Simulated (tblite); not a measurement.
Geometry relaxation of C4H6F2NO (part 1 of 2)

System: C4H6F2NO, multiplicity 2.
Method: GFN2-xTB geometry optimisation, gas phase (tblite 0.8.0).

It belongs to a series of runs on one base structure; here: H removed from sp3 C.

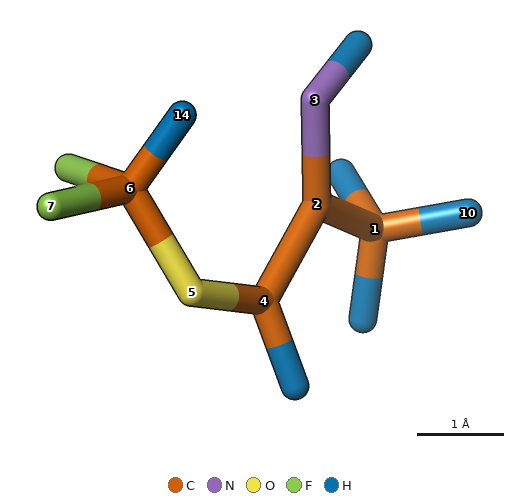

**Figure 1.** The input geometry (stick view, seen at a tilt; atoms are numbered from 1 in the order of the input). Bond lengths as drawn: C–C 1.48 to 1.49 Å, C–F 1.35 to 1.37 Å, C–H 1.06 to 1.10 Å, C–N 1.31 Å, C–O 1.37 to 1.41 Å and H–N 1.04 Å.

## The input
```
{"job": {"kind": "relax", "xc": "GFN2-xTB", "basis": "xTB"}, "charge": 0, "multiplicity": 2}
C     -2.102300    -0.011400    -0.204400
C     -0.663200     0.199000     0.134200
N     -0.260300     0.151200     1.379800
C      0.273600     0.481500    -0.973100
O      1.642800     0.491900    -0.887800
C      2.222400    -0.278500     0.145400
F      3.567400    -0.303900    -0.101200
F      1.808400    -1.558200     0.046500
H     -2.449500    -0.961900     0.217000
H     -2.705200     0.804900     0.230500
H     -2.266300    -0.028500    -1.287500
H     -1.068200    -0.044800     1.999300
H     -0.083300     0.929300    -1.868900
H      2.083100     0.128800     1.148000
```

The first line tells a small driver script what to run in tblite; the rest is the geometry in Å.

Machine: 1 CPU thread, shared host.

Launch command:
```bash
OMP_NUM_THREADS=1 python <driver script> task.json out
```

## Log
```
step      E/eV     max force
  0    -761.74360    2.507
  1    -761.87893    0.694
  2    -761.90963    0.595
  3    -761.94107    0.405
  4    -761.95230    0.241
  5    -761.96253    0.267
  6    -761.96928    0.244
  7    -761.97534    0.212
  8    -761.97992    0.164
  9    -761.98389    0.147
 10    -761.98731    0.150
 11    -761.99042    0.127
 12    -761.99312    0.117
 13    -761.99549    0.113
 14    -761.99735    0.113
 15    -761.99870    0.094
 16    -761.99976    0.085
 17    -762.00077    0.095
 18    -762.00188    0.085
 19    -762.00314    0.100
 20    -762.00458    0.103
 21    -762.00631    0.138
 22    -762.00851    0.163
 23    -762.01102    0.147
 24    -762.01344    0.151
 25    -762.01585    0.149
 26    -762.01858    0.141
 27    -762.02198    0.175
 28    -762.02591    0.186
 29    -762.02928    0.150
 30    -762.03173    0.137
 31    -762.03401    0.134
 32    -762.03643    0.131
 33    -762.03833    0.109
 34    -762.03949    0.081
 35    -762.04014    0.117
 36    -762.04111    0.095
 37    -762.04230    0.073
 38    -762.04335    0.058
 39    -762.04380    0.060
 40    -762.04422    0.056
 41    -762.04470    0.046
 42    -762.04510    0.045
 43    -762.04532    0.043
 44    -762.04546    0.036
 45    -762.04560    0.029
 46    -762.04574    0.030
 47    -762.04585    0.032
 48    -762.04594    0.028
 49    -762.04602    0.025
 50    -762.04611    0.029
 51    -762.04619    0.024
 52    -762.04627    0.024
 53    -762.04634    0.024
 54    -762.04640    0.018
 55    -762.04644    0.021
 56    -762.04649    0.023
 57    -762.04653    0.023
 58    -762.04659    0.022
 59    -762.04663    0.018
 60    -762.04666    0.018
 61    -762.04670    0.020
 62    -762.04675    0.021
 63    -762.04681    0.024
 64    -762.04687    0.024
 65    -762.04694    0.028
 66    -762.04704    0.030
 67    -762.04718    0.035
 68    -762.04734    0.038
 69    -762.04751    0.035
 70    -762.04764    0.032
 71    -762.04781    0.036
 72    -762.04798    0.028
 73    -762.04812    0.025
 74    -762.04819    0.039
 75    -762.04825    0.024
 76    -762.04833    0.021
 77    -762.04847    0.028
 78    -762.04854    0.026
 79    -762.04857    0.017
 80    -762.04860    0.017
 81    -762.04864    0.022
 82    -762.04870    0.028
 83    -762.04878    0.019
 84    -762.04882    0.018
 85    -762.04884    0.008
```

## Trajectory as extended XYZ (Å, eV, eV/Å), 34 of the 86 frames kept, from step=0 to step=85
```
14
Properties=species:S:1:pos:R:3:forces:R:3 step=0 energy=-761.74360
C    -2.1023   -0.0114   -0.2044   -0.5000   0.2450  -0.5160
C    -0.6632    0.1990    0.1342    1.7320   0.3160  -0.3400
N    -0.2603    0.1512    1.3798   -0.5510  -0.2070  -0.8330
C     0.2736    0.4815   -0.9731   -0.6240  -0.3560   2.4020
O     1.6428    0.4919   -0.8878   -0.3110  -0.7450   0.9280
C     2.2224   -0.2785    0.1454    0.5080   0.3120  -1.3880
F     3.5674   -0.3039   -0.1012   -0.8300   0.0880   0.0200
F     1.8084   -1.5582    0.0465    0.0480   0.4020   0.2290
H    -2.4495   -0.9619    0.2170    0.0870   0.2340  -0.0690
H    -2.7052    0.8049    0.2305    0.1860  -0.3540  -0.1620
H    -2.2663   -0.0285   -1.2875   -0.0100   0.0070   0.2670
H    -1.0682   -0.0448    1.9993    0.6790   0.1590  -0.2650
H    -0.0833    0.9293   -1.8689   -0.0740  -0.0200  -0.4510
H     2.0831    0.1288    1.1480   -0.3400  -0.0820   0.1770
14
Properties=species:S:1:pos:R:3:forces:R:3 step=3 energy=-761.94107
C    -2.1001   -0.0010   -0.2225   -0.0240  -0.0050  -0.0440
C    -0.6440    0.2024    0.1235   -0.2080  -0.0140   0.0960
N    -0.2568    0.1392    1.3586    0.2480  -0.1180   0.1120
C     0.2597    0.4945   -0.9101   -0.0650   0.1540   0.0060
O     1.6164    0.4635   -0.8577    0.0950   0.1940  -0.2230
C     2.2289   -0.2598    0.1213   -0.1970  -0.2540   0.2470
F     3.5440   -0.2956   -0.1130    0.0550   0.1840  -0.2420
F     1.8101   -1.5459    0.0589    0.0150  -0.0820   0.1220
H    -2.4408   -0.9449    0.2106    0.0910   0.0740  -0.0650
H    -2.6981    0.7920    0.2227   -0.0190   0.0690  -0.0400
H    -2.2713   -0.0274   -1.2885   -0.0340   0.0380  -0.1950
H    -1.0383   -0.0381    1.9879    0.1720  -0.0100   0.0500
H    -0.0746    0.9039   -1.8546    0.0180  -0.2250   0.0550
H     2.0643    0.1166    1.1407   -0.1480  -0.0030   0.1220
14
Properties=species:S:1:pos:R:3:forces:R:3 step=5 energy=-761.96253
C    -2.0991    0.0033   -0.2311   -0.0870   0.0460  -0.0200
C    -0.6513    0.2021    0.1279    0.1590   0.0610   0.0600
N    -0.2407    0.1284    1.3568    0.0120  -0.0900   0.0430
C     0.2554    0.5096   -0.8943    0.0470  -0.0240  -0.0460
O     1.6103    0.4634   -0.8580    0.0860   0.0510   0.0330
C     2.2210   -0.2644    0.1274   -0.0070  -0.0330  -0.0170
F     3.5382   -0.2825   -0.1303   -0.1050   0.1150  -0.0720
F     1.8111   -1.5481    0.0698    0.0070  -0.1360   0.0620
H    -2.4331   -0.9361    0.2049   -0.0060  -0.0780  -0.0330
H    -2.6974    0.7923    0.2178   -0.0670   0.1150  -0.0460
H    -2.2747   -0.0246   -1.2999    0.0400   0.0550  -0.0610
H    -1.0192   -0.0370    1.9887    0.1210  -0.0680   0.1880
H    -0.0709    0.8814   -1.8458   -0.1350  -0.0440  -0.2260
H     2.0496    0.1118    1.1441   -0.0660   0.0290   0.1350
14
Properties=species:S:1:pos:R:3:forces:R:3 step=8 energy=-761.97992
C    -2.1017    0.0123   -0.2380    0.0820   0.0400   0.0550
C    -0.6461    0.2081    0.1349   -0.0410   0.0170  -0.0730
N    -0.2254    0.1101    1.3595   -0.0420   0.0040  -0.0310
C     0.2559    0.5201   -0.8923   -0.0660  -0.0830  -0.0890
O     1.6096    0.4663   -0.8527   -0.1140  -0.0660   0.0640
C     2.2123   -0.2685    0.1343   -0.0070   0.0890   0.0070
F     3.5227   -0.2602   -0.1503   -0.0090  -0.0210   0.1070
F     1.8146   -1.5609    0.0851    0.0570   0.0900  -0.0150
H    -2.4278   -0.9350    0.1944   -0.0310   0.0470  -0.0660
H    -2.7041    0.8045    0.2068   -0.0100   0.0030  -0.0660
H    -2.2714   -0.0151   -1.3129    0.0950   0.0630   0.1180
H    -0.9891   -0.0455    2.0120    0.0880  -0.0920   0.0900
H    -0.0818    0.8550   -1.8594   -0.0420  -0.0450  -0.0400
H     2.0315    0.1082    1.1565    0.0400  -0.0470  -0.0600
14
Properties=species:S:1:pos:R:3:forces:R:3 step=10 energy=-761.98731
C    -2.0987    0.0193   -0.2366   -0.0170   0.0100   0.0150
C    -0.6451    0.2123    0.1347   -0.1390  -0.0410   0.0400
N    -0.2220    0.1024    1.3582    0.0580   0.0380  -0.0290
C     0.2513    0.5166   -0.8997   -0.1150  -0.0810   0.0120
O     1.6029    0.4645   -0.8470   -0.0710   0.0150  -0.1070
C     2.2078   -0.2649    0.1379   -0.0260  -0.0090   0.0180
F     3.5155   -0.2513   -0.1505    0.0890  -0.0040   0.1000
F     1.8204   -1.5613    0.0904    0.0250   0.0690  -0.0300
H    -2.4285   -0.9322    0.1849   -0.0260   0.0830  -0.0270
H    -2.7086    0.8116    0.1971    0.0140  -0.0110  -0.0060
H    -2.2618   -0.0055   -1.3103    0.0780   0.0530   0.0180
H    -0.9693   -0.0574    2.0307    0.0730  -0.0650  -0.0690
H    -0.0915    0.8410   -1.8716    0.0260  -0.0640   0.0550
H     2.0270    0.1043    1.1597    0.0310   0.0080   0.0110
14
Properties=species:S:1:pos:R:3:forces:R:3 step=13 energy=-761.99549
C    -2.1004    0.0291   -0.2350   -0.0810   0.0020  -0.0300
C    -0.6547    0.2125    0.1391    0.0620  -0.0260   0.0330
N    -0.2108    0.0977    1.3537    0.0550   0.0020   0.0150
C     0.2351    0.5026   -0.9036    0.0580  -0.0320   0.0380
O     1.5877    0.4610   -0.8500    0.0600  -0.0260  -0.0140
C     2.2025   -0.2588    0.1404    0.0320   0.0060  -0.0200
F     3.5148   -0.2401   -0.1382   -0.0010   0.0570   0.0310
F     1.8288   -1.5558    0.0925   -0.0230  -0.0400  -0.0330
H    -2.4349   -0.9215    0.1725   -0.0990  -0.0340   0.0420
H    -2.7136    0.8202    0.1875   -0.0360   0.0560   0.0720
H    -2.2418    0.0123   -1.3086    0.0070   0.0320  -0.0990
H    -0.9373   -0.0788    2.0425    0.0040  -0.0280  -0.0580
H    -0.1006    0.8166   -1.8795   -0.0240  -0.0430   0.0220
H     2.0245    0.1026    1.1646   -0.0150   0.0730   0.0000
14
Properties=species:S:1:pos:R:3:forces:R:3 step=15 energy=-761.99870
C    -2.1062    0.0333   -0.2361    0.0240   0.0080   0.0070
C    -0.6569    0.2100    0.1430    0.0630  -0.0130  -0.0490
N    -0.2016    0.0961    1.3529   -0.0290  -0.0330   0.0020
C     0.2316    0.4943   -0.9026    0.0830   0.0030  -0.0080
O     1.5849    0.4579   -0.8536    0.0520  -0.0460   0.0430
C     2.2020   -0.2562    0.1410    0.0250   0.0100   0.0040
F     3.5158   -0.2314   -0.1304   -0.0180   0.0430   0.0030
F     1.8310   -1.5553    0.0907    0.0110  -0.0010  -0.0100
H    -2.4449   -0.9180    0.1699   -0.0940   0.0070  -0.0030
H    -2.7176    0.8272    0.1885    0.0020   0.0080   0.0260
H    -2.2328    0.0223   -1.3143   -0.0320   0.0200   0.0170
H    -0.9233   -0.0900    2.0422   -0.0250  -0.0150   0.0180
H    -0.1054    0.8024   -1.8796   -0.0300  -0.0340   0.0090
H     2.0225    0.1070    1.1661   -0.0310   0.0440  -0.0580
14
Properties=species:S:1:pos:R:3:forces:R:3 step=18 energy=-762.00188
C    -2.1082    0.0377   -0.2355    0.0360   0.0040   0.0170
C    -0.6530    0.2047    0.1420   -0.0430  -0.0350   0.0110
N    -0.1975    0.0898    1.3521   -0.0290  -0.0540  -0.0030
C     0.2371    0.4866   -0.9031   -0.0440   0.0000  -0.0080
O     1.5895    0.4517   -0.8555   -0.0160   0.0330  -0.0670
C     2.2044   -0.2543    0.1423   -0.0010  -0.0020  -0.0030
F     3.5173   -0.2186   -0.1225    0.0500  -0.0040   0.0020
F     1.8358   -1.5548    0.0884    0.0630   0.0140   0.0380
H    -2.4657   -0.9117    0.1663    0.0020   0.0670  -0.0400
H    -2.7187    0.8336    0.1927    0.0790  -0.0160  -0.0120
H    -2.2299    0.0341   -1.3157   -0.0530   0.0120   0.0650
H    -0.9156   -0.1020    2.0435   -0.0370   0.0020   0.0080
H    -0.1123    0.7854   -1.8786    0.0290  -0.0210  -0.0120
H     2.0163    0.1174    1.1613   -0.0360   0.0000   0.0040
14
Properties=species:S:1:pos:R:3:forces:R:3 step=21 energy=-762.00631
C    -2.1061    0.0464   -0.2328   -0.0690   0.0090  -0.0240
C    -0.6510    0.1903    0.1416    0.0070  -0.0250   0.0470
N    -0.1962    0.0680    1.3509    0.0230  -0.0530   0.0340
C     0.2387    0.4740   -0.9043   -0.0510  -0.0410   0.0020
O     1.5922    0.4447   -0.8667   -0.0430  -0.0090  -0.0210
C     2.2092   -0.2478    0.1418    0.0080   0.0520  -0.0360
F     3.5252   -0.1979   -0.1095   -0.0090   0.0030   0.0140
F     1.8562   -1.5517    0.0929    0.0670  -0.0010   0.0400
H    -2.4980   -0.8920    0.1540    0.0690  -0.0620   0.0370
H    -2.7062    0.8441    0.1981    0.0510   0.1150   0.0570
H    -2.2353    0.0559   -1.3083   -0.0280   0.0160  -0.0850
H    -0.9094   -0.1211    2.0481   -0.0550   0.0050  -0.0280
H    -0.1190    0.7538   -1.8812    0.0290   0.0150  -0.0500
H     1.9990    0.1328    1.1532    0.0000  -0.0230   0.0150
14
Properties=species:S:1:pos:R:3:forces:R:3 step=23 energy=-762.01102
C    -2.1085    0.0567   -0.2312   -0.0660   0.0300  -0.0160
C    -0.6501    0.1711    0.1445    0.0320   0.0060  -0.0480
N    -0.1943    0.0376    1.3528   -0.0190  -0.0360  -0.0100
C     0.2350    0.4567   -0.9062    0.0300  -0.0670  -0.0210
O     1.5908    0.4367   -0.8824   -0.0180  -0.0990   0.0960
C     2.2150   -0.2362    0.1383   -0.0030   0.0230   0.0070
F     3.5347   -0.1754   -0.0944   -0.0790   0.0760  -0.0090
F     1.8867   -1.5474    0.1026    0.0280   0.0040   0.0040
H    -2.5259   -0.8742    0.1433    0.0790  -0.0960   0.0780
H    -2.6847    0.8655    0.2095    0.0150   0.1250   0.0710
H    -2.2461    0.0811   -1.3058    0.0150   0.0250  -0.0820
H    -0.9106   -0.1407    2.0500   -0.0470  -0.0070  -0.0290
H    -0.1220    0.7209   -1.8882   -0.0150   0.0260  -0.0110
H     1.9795    0.1473    1.1449    0.0460  -0.0110  -0.0310
14
Properties=species:S:1:pos:R:3:forces:R:3 step=26 energy=-762.01858
C    -2.1177    0.0729   -0.2298    0.0600   0.0280   0.0280
C    -0.6494    0.1463    0.1417   -0.0670   0.0140  -0.0740
N    -0.1989   -0.0067    1.3518   -0.0660   0.0000  -0.1010
C     0.2320    0.4254   -0.9129    0.0080  -0.0510  -0.0300
O     1.5874    0.4165   -0.8946    0.0110  -0.0480   0.0010
C     2.2211   -0.2226    0.1367   -0.0190  -0.0910   0.0670
F     3.5398   -0.1365   -0.0789   -0.0020   0.1330  -0.0480
F     1.9305   -1.5431    0.1170   -0.0120  -0.0520  -0.0010
H    -2.5457   -0.8605    0.1404    0.0560   0.1090   0.0200
H    -2.6506    0.9055    0.2328   -0.0020  -0.0840  -0.0250
H    -2.2614    0.1147   -1.3079    0.0190   0.0240   0.1070
H    -0.9247   -0.1637    2.0458   -0.0070  -0.0170  -0.0600
H    -0.1251    0.6869   -1.8975   -0.0210   0.0080   0.0560
H     1.9619    0.1644    1.1332    0.0410   0.0280   0.0590
14
Properties=species:S:1:pos:R:3:forces:R:3 step=28 energy=-762.02591
C    -2.1236    0.0955   -0.2266    0.0750   0.0090   0.0270
C    -0.6531    0.1228    0.1314   -0.0490   0.0040   0.0300
N    -0.2069   -0.0545    1.3400    0.0150   0.0110  -0.0450
C     0.2301    0.3853   -0.9227   -0.0520  -0.0060  -0.0240
O     1.5833    0.3867   -0.9034    0.0050   0.0080  -0.0930
C     2.2252   -0.2153    0.1419    0.0010  -0.0560   0.0210
F     3.5410   -0.0777   -0.0666    0.0220   0.0520  -0.0270
F     1.9760   -1.5438    0.1324    0.0480  -0.0310   0.0550
H    -2.5628   -0.8361    0.1389   -0.0030   0.1860  -0.0060
H    -2.6185    0.9429    0.2542   -0.0420  -0.1660  -0.0550
H    -2.2712    0.1561   -1.3029   -0.0270   0.0140   0.1080
H    -0.9329   -0.1938    2.0379   -0.0130  -0.0120  -0.0950
H    -0.1340    0.6466   -1.9035    0.0060   0.0140  -0.0010
H     1.9469    0.1848    1.1268    0.0140  -0.0250   0.1060
14
Properties=species:S:1:pos:R:3:forces:R:3 step=31 energy=-762.03401
C    -2.1242    0.1315   -0.2200   -0.0250   0.0020  -0.0060
C    -0.6576    0.0861    0.1209    0.0780   0.0300   0.0100
N    -0.2116   -0.1285    1.3223    0.0610   0.0130   0.0440
C     0.2232    0.3269   -0.9376    0.0260   0.0280  -0.0260
O     1.5767    0.3404   -0.9251    0.0040  -0.0550   0.0300
C     2.2330   -0.2023    0.1481   -0.0030   0.0500  -0.0240
F     3.5433    0.0131   -0.0464   -0.0570  -0.0320  -0.0060
F     2.0554   -1.5420    0.1639    0.0970   0.0560   0.0740
H    -2.6028   -0.7780    0.1321   -0.0800  -0.0240   0.0590
H    -2.5771    0.9835    0.2812   -0.0980   0.0100   0.0440
H    -2.2901    0.2236   -1.2867   -0.0100   0.0100  -0.0640
H    -0.9413   -0.2446    2.0194   -0.0240  -0.0190  -0.0460
H    -0.1478    0.5786   -1.9162    0.0100   0.0320  -0.0700
H     1.9200    0.2111    1.1219    0.0200  -0.1020  -0.0190
14
Properties=species:S:1:pos:R:3:forces:R:3 step=33 energy=-762.03833
C    -2.1249    0.1514   -0.2159   -0.0600   0.0040   0.0140
C    -0.6557    0.0685    0.1159    0.0090   0.0390  -0.0460
N    -0.2104   -0.1681    1.3145   -0.0250   0.0320  -0.0200
C     0.2201    0.2969   -0.9491    0.0330   0.0460  -0.0030
O     1.5735    0.3102   -0.9372    0.0110  -0.0600   0.0510
C     2.2370   -0.1931    0.1505    0.0210   0.0060  -0.0110
F     3.5408    0.0618   -0.0375   -0.0160  -0.0050  -0.0190
F     2.1095   -1.5373    0.1896    0.0580   0.0160   0.0340
H    -2.6291   -0.7441    0.1346   -0.0500  -0.0900   0.0370
H    -2.5620    1.0030    0.2994   -0.0460   0.0680   0.0460
H    -2.3032    0.2611   -1.2799    0.0290  -0.0060  -0.0340
H    -0.9514   -0.2731    2.0016    0.0130  -0.0250   0.0120
H    -0.1529    0.5466   -1.9290    0.0330   0.0160  -0.0200
H     1.9081    0.2156    1.1204   -0.0110  -0.0410  -0.0400
14
Properties=species:S:1:pos:R:3:forces:R:3 step=36 energy=-762.04111
C    -2.1311    0.1615   -0.2126   -0.0270  -0.0080   0.0240
C    -0.6571    0.0668    0.1096   -0.0930   0.0190   0.0040
N    -0.2119   -0.1818    1.3067   -0.0380   0.0370  -0.0410
C     0.2195    0.2880   -0.9558   -0.0290   0.0400   0.0210
O     1.5718    0.2892   -0.9388    0.0040  -0.0190  -0.0390
C     2.2396   -0.1913    0.1530    0.0310  -0.0440   0.0120
F     3.5369    0.0867   -0.0394    0.0540   0.0150  -0.0050
F     2.1416   -1.5368    0.2075    0.0370  -0.0480  -0.0030
H    -2.6392   -0.7354    0.1416    0.0090   0.0240  -0.0380
H    -2.5622    1.0159    0.3107    0.0130  -0.0210  -0.0280
H    -2.3063    0.2766   -1.2790   -0.0090  -0.0210   0.0620
H    -0.9555   -0.2879    1.9912    0.0280  -0.0170   0.0180
H    -0.1509    0.5373   -1.9378    0.0510   0.0090   0.0110
H     1.9040    0.2106    1.1209   -0.0330   0.0350   0.0020
14
Properties=species:S:1:pos:R:3:forces:R:3 step=39 energy=-762.04380
C    -2.1403    0.1708   -0.2074    0.0100   0.0030  -0.0240
C    -0.6670    0.0663    0.1034    0.0220   0.0050   0.0250
N    -0.2177   -0.1921    1.2957    0.0240   0.0160   0.0440
C     0.2171    0.2856   -0.9575   -0.0030  -0.0130   0.0040
O     1.5706    0.2638   -0.9437   -0.0150  -0.0360   0.0090
C     2.2471   -0.1928    0.1549   -0.0180  -0.0160   0.0000
F     3.5397    0.1124   -0.0398   -0.0190   0.0040   0.0260
F     2.1806   -1.5402    0.2248    0.0300  -0.0080  -0.0220
H    -2.6539   -0.7237    0.1422    0.0070   0.0120  -0.0130
H    -2.5599    1.0274    0.3196   -0.0120  -0.0070  -0.0130
H    -2.3130    0.2903   -1.2712   -0.0550   0.0000  -0.0250
H    -0.9550   -0.3059    1.9849    0.0040  -0.0110   0.0220
H    -0.1419    0.5264   -1.9451    0.0070   0.0310  -0.0030
H     1.8931    0.2114    1.1170    0.0190   0.0210  -0.0290
14
Properties=species:S:1:pos:R:3:forces:R:3 step=41 energy=-762.04470
C    -2.1430    0.1761   -0.2067    0.0110   0.0140  -0.0130
C    -0.6692    0.0644    0.1032    0.0300   0.0040  -0.0010
N    -0.2182   -0.1980    1.2945   -0.0080   0.0140   0.0100
C     0.2156    0.2811   -0.9585    0.0100  -0.0220   0.0010
O     1.5692    0.2486   -0.9470    0.0030  -0.0370   0.0140
C     2.2496   -0.1939    0.1554    0.0020  -0.0010  -0.0180
F     3.5400    0.1264   -0.0361   -0.0430   0.0110   0.0120
F     2.2033   -1.5416    0.2315    0.0070   0.0030  -0.0120
H    -2.6629   -0.7146    0.1407    0.0120  -0.0220   0.0050
H    -2.5582    1.0325    0.3234   -0.0100   0.0110  -0.0060
H    -2.3219    0.2989   -1.2690   -0.0220   0.0060  -0.0350
H    -0.9555   -0.3166    1.9830    0.0070  -0.0040   0.0260
H    -0.1380    0.5215   -1.9489   -0.0130   0.0250   0.0260
H     1.8886    0.2148    1.1124    0.0120  -0.0010  -0.0100
```

The GFN2-xTB geometry optimisation behind this (14 atoms in its input) needed 0.35 s (wall time) on one thread of Arm Neoverse V2, with a peak memory of 0.18 GiB. The machine was shared with other jobs, which can slow a run.
